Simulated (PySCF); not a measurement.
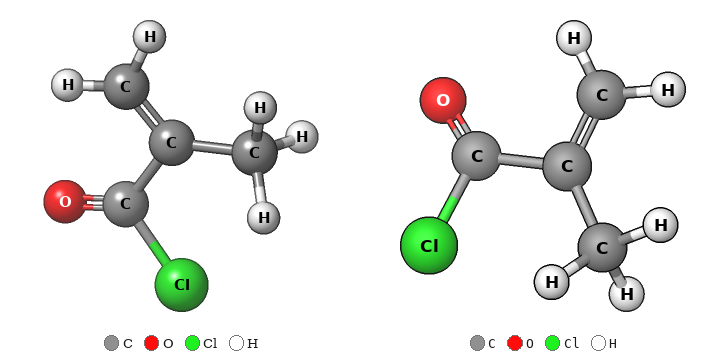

The same structure drawn twice, from different directions.

Geometry: a distorted geometry made from a computed GFN2-xTB structure, not a minimum.

What does the picture show?

The molecule is C4H5ClO. As SMILES it reads `C=C(C)C(=O)Cl`. It has no ring. Among its groups: alkene, C–Cl bond. Coordination: 3 C trigonal planar; 1 C tetrahedral.

Cost: the PBE0/pcSseg-1 NMR shielding run behind this (11 atoms in its input) took 21 s of wall time on one thread of Arm Neoverse N1, with a peak memory of 0.63 GiB. The host was shared with other jobs, which can slow a run.
